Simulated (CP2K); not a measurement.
# Near-edge X-ray absorption of trifluoroacetic acid by TDDFT, part 2 of 2

Aim: the absorption lines of gas-phase trifluoroacetic acid (C K edge), atom by atom, and how they depend on functional, basis and the core-level correction.

CP2K 2026.2; core excitations of trifluoroacetic acid by linear-response TDDFT with core-valence separation.

So far. Step 2 (Relaxing the start structure): The optimisation converged. Bond lengths (Å): O1–C2 1.355, C2–O3 1.211, C2–C4 1.555, C4–F5 1.364, C4–F6 1.347, C4–F7 1.362, O–H 0.981. Step 4 (GW2X correction, C K edge): Against PBEh(45%) in aug-cc-pVDZ, the leading lines move by +6.92 eV (C2, to 290.39) and +6.96 eV (C4, to 295.76).

## Step 5: Another functional, C K edge

Level of this step: core excitations by linear-response TDDFT with core-valence separation, all-electron GAPW, PBEh(60%) (CP2K).

Changed: functional from PBEh(45%) to PBEh(60%).

Contents of run.inp:

```
&GLOBAL
  PROJECT mol
  RUN_TYPE ENERGY
  PRINT_LEVEL LOW
  PREFERRED_DIAG_LIBRARY SCALAPACK
&END GLOBAL
&FORCE_EVAL
  &DFT
    BASIS_SET_FILE_NAME EMSL_BASIS_SETS
    POTENTIAL_FILE_NAME POTENTIAL
    AUTO_BASIS RI_XAS MEDIUM
    CHARGE 0
    &MGRID
      CUTOFF 300
      REL_CUTOFF 50
      NGRIDS 5
    &END MGRID
    &QS
      METHOD GAPW
    &END QS
    &POISSON
      PERIODIC NONE
      PSOLVER WAVELET
    &END POISSON
    &SCF
      SCF_GUESS ATOMIC
      EPS_SCF 1.0E-07
      MAX_SCF 60
    &END SCF
    &XC
      &XC_FUNCTIONAL
        &HYB_GGA_XC_PBEH
          _BETA 0.60
        &END HYB_GGA_XC_PBEH
      &END XC_FUNCTIONAL
      &HF
        FRACTION 0.6
        &MEMORY
          MAX_MEMORY 6000
        &END MEMORY
      &END HF
    &END XC
    &XAS_TDP
      &DONOR_STATES
        DEFINE_EXCITED BY_INDEX
        ATOM_LIST 2 4
        STATE_TYPES 1s 1s
        N_SEARCH 7
        LOCALIZE
      &END DONOR_STATES
      TAMM_DANCOFF T
      N_EXCITED 30
      GRID C 150 200
      &KERNEL
        RI_REGION 3
        &XC_FUNCTIONAL
          &HYB_GGA_XC_PBEH
            _BETA 0.60
          &END HYB_GGA_XC_PBEH
        &END XC_FUNCTIONAL
        &EXACT_EXCHANGE
          FRACTION 0.6
        &END EXACT_EXCHANGE
      &END KERNEL
    &END XAS_TDP
    &LOCALIZE
    &END LOCALIZE
  &END DFT
  &SUBSYS
    &CELL
      ABC 12 12 12
      PERIODIC NONE
    &END CELL
    &TOPOLOGY
      &CENTER_COORDINATES
      &END CENTER_COORDINATES
    &END TOPOLOGY
    &COORD
      O     1.224069   -0.836873    0.376053
      C     0.600756    0.288992   -0.048595
      O     1.120680    1.340866   -0.350105
      C    -0.931427    0.027555   -0.084881
      F    -1.377486   -0.327131    1.154006
      F    -1.591254    1.132025   -0.482407
      F    -1.231235   -0.982890   -0.947636
      H     2.185897   -0.642543    0.383564
    &END COORD
    &KIND O
      BASIS_SET aug-cc-pVDZ
      POTENTIAL ALL
    &END KIND
    &KIND C
      BASIS_SET aug-cc-pVDZ
      POTENTIAL ALL
    &END KIND
    &KIND F
      BASIS_SET aug-cc-pVDZ
      POTENTIAL ALL
    &END KIND
    &KIND H
      BASIS_SET aug-cc-pVDZ
      POTENTIAL ALL
    &END KIND
  &END SUBSYS
&END FORCE_EVAL
```

Command:

```console
> OMP_NUM_THREADS=4 cp2k.psmp -i run.inp -o run.out
```

Numbers of over 12 decimals in the logs are rounded to 6 here.

Output:

```text
 [... SCF ...]
 Total energy:                                              -526.357704
 [...]
  # Start of calculations for donor state of type 1s for atom   2 of kind C
    The following localized MO(s) have been associated with the donor state(s)
    based on the overlap with the components of a minimal STO basis:
                                             Spin   MO index     overlap(sum)
                                                1          7          1.00010
[...]
Mulliken population analysis retricted to the associated MO(s) yields:
                                                  Spin  MO index     charge
                                                     1         6      0.998
    Calculations done:
    First singlet XAS excitation energy (eV):                293.056269
  !===========================================================================!
  !     End of TDDFPT driven X-rays absorption spectroscopy calculations      !
  !===========================================================================!
 ENERGY| Total FORCE_EVAL ( QS ) energy [hartree]           -526.357704
```

Run time: 50 s. Hardware: 4 threads of Arm Neoverse V1, shared host; peak memory 1.8 GiB; 2 min of CPU time.

Against PBEh(45%) in aug-cc-pVDZ, the leading lines move by +3.60 eV (C2, to 287.07) and +4.26 eV (C4, to 293.06); the strength of C2's goes from 0.0730 to 0.0817. The next line of C2 over the strength cut lies 6.71 eV higher, against 5.31.

## Step 6: Another basis, C K edge

Changed: basis from aug-cc-pVDZ to pc-2.

Contents of run.inp:

```
&GLOBAL
  PROJECT mol
  RUN_TYPE ENERGY
  PRINT_LEVEL LOW
  PREFERRED_DIAG_LIBRARY SCALAPACK
&END GLOBAL
&FORCE_EVAL
  &DFT
    BASIS_SET_FILE_NAME EMSL_BASIS_SETS
    POTENTIAL_FILE_NAME POTENTIAL
    AUTO_BASIS RI_XAS MEDIUM
    CHARGE 0
    &MGRID
      CUTOFF 300
      REL_CUTOFF 50
      NGRIDS 5
    &END MGRID
    &QS
      METHOD GAPW
    &END QS
    &POISSON
      PERIODIC NONE
      PSOLVER WAVELET
    &END POISSON
    &SCF
      SCF_GUESS ATOMIC
      EPS_SCF 1.0E-07
      MAX_SCF 60
    &END SCF
    &XC
      &XC_FUNCTIONAL
        &HYB_GGA_XC_PBEH
          _BETA 0.45
        &END HYB_GGA_XC_PBEH
      &END XC_FUNCTIONAL
      &HF
        FRACTION 0.45
        &MEMORY
          MAX_MEMORY 6000
        &END MEMORY
      &END HF
    &END XC
    &XAS_TDP
      &DONOR_STATES
        DEFINE_EXCITED BY_INDEX
        ATOM_LIST 2 4
        STATE_TYPES 1s 1s
        N_SEARCH 7
        LOCALIZE
      &END DONOR_STATES
      TAMM_DANCOFF T
      N_EXCITED 30
      GRID C 150 200
      &KERNEL
        RI_REGION 3
        &XC_FUNCTIONAL
          &HYB_GGA_XC_PBEH
            _BETA 0.45
          &END HYB_GGA_XC_PBEH
        &END XC_FUNCTIONAL
        &EXACT_EXCHANGE
          FRACTION 0.45
        &END EXACT_EXCHANGE
      &END KERNEL
    &END XAS_TDP
    &LOCALIZE
    &END LOCALIZE
  &END DFT
  &SUBSYS
    &CELL
      ABC 12 12 12
      PERIODIC NONE
    &END CELL
    &TOPOLOGY
      &CENTER_COORDINATES
      &END CENTER_COORDINATES
    &END TOPOLOGY
    &COORD
      O     1.224069   -0.836873    0.376053
      C     0.600756    0.288992   -0.048595
      O     1.120680    1.340866   -0.350105
      C    -0.931427    0.027555   -0.084881
      F    -1.377486   -0.327131    1.154006
      F    -1.591254    1.132025   -0.482407
      F    -1.231235   -0.982890   -0.947636
      H     2.185897   -0.642543    0.383564
    &END COORD
    &KIND O
      BASIS_SET pc-2
      POTENTIAL ALL
    &END KIND
    &KIND C
      BASIS_SET pc-2
      POTENTIAL ALL
    &END KIND
    &KIND F
      BASIS_SET pc-2
      POTENTIAL ALL
    &END KIND
    &KIND H
      BASIS_SET pc-2
      POTENTIAL ALL
    &END KIND
  &END SUBSYS
&END FORCE_EVAL
```

Output:

```text
 [... SCF ...]
 Total energy:                                              -526.502335
 [...]
  # Start of calculations for donor state of type 1s for atom   2 of kind C
    The following localized MO(s) have been associated with the donor state(s)
    based on the overlap with the components of a minimal STO basis:
                                             Spin   MO index     overlap(sum)
                                                1          7          0.99819
[...]
Mulliken population analysis retricted to the associated MO(s) yields:
                                                  Spin  MO index     charge
                                                     1         6      0.999
    Calculations done:
    First singlet XAS excitation energy (eV):                288.566388
  !===========================================================================!
  !     End of TDDFPT driven X-rays absorption spectroscopy calculations      !
  !===========================================================================!
 ENERGY| Total FORCE_EVAL ( QS ) energy [hartree]           -526.502335
```

Run time: 69 s. Hardware: 4 threads; peak memory 2.5 GiB.

Against PBEh(45%) in aug-cc-pVDZ, the leading lines move by -0.25 eV (C2, to 283.22) and -0.23 eV (C4, to 288.57); the strength of C2's goes from 0.0730 to 0.0768. The next line of C2 over the strength cut lies 5.57 eV higher, against 5.31.

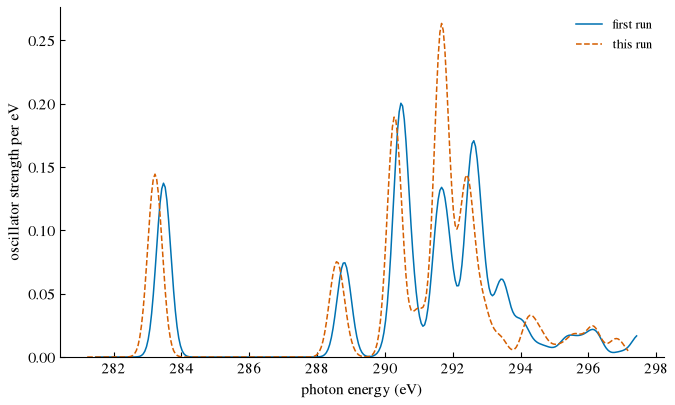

This run beside the first.

## Step 7: The C K edge level by level

```csv
level,exact exchange (%),C2 (eV),C4 (eV)
PBEh(45%),45,283.47,288.80
PBEh(60%),60,287.07,293.06
PBEh(45%) + GW2X,45,290.39,295.76
```

Leading lines.

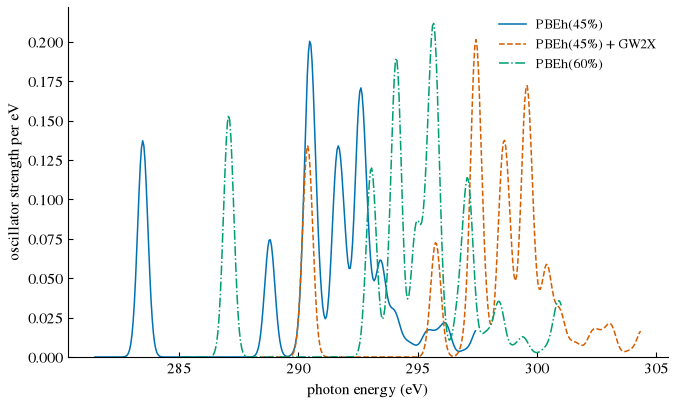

The spectrum at each level.

## Step 8: Outcome

```json
{"C 1s ionisation energy, PBEh(45%) + GW2X": "C2 298.27 and C4 300.99 eV", "C K edge, leading lines, PBEh(45%) + GW2X": "C2 290.39 eV and C4 295.76 eV"}
```

In words: At the C K edge the leading line of C2 moves from 283.5 eV (PBEh(45%)) to 287.1 eV (PBEh(60%)); with GW2X it lies at 290.4 eV (PBEh(45%)). At PBEh(45%) + GW2X the leading lines run from C2 (bonded to C and 2 O) to C4 (bonded to C and 3 F) over 5.37 eV. Lines are vertical, at one geometry, with no vibrational structure. GW2X ionisation energies and lines can be off by 1 to 2 eV either way, and a good line position may hide errors that cancel. These values hold no scalar relativity, about 0.1 eV for C 1s. Rydberg lines, and the discretised continuum above threshold, depend on the basis and the box.

[Banner, clock and machine lines of the logs are left out without a mark of their own.]

[Logs are printed without paths, hosts, clocks, repeated set-up lines and the standing remarks that a program may print on its own settings, such as how far it seeks lower states.]

[Hosts, paths, dates, database ids (printed as entryN), source tags and the programs' standing remarks are cut or masked in the printed files.]
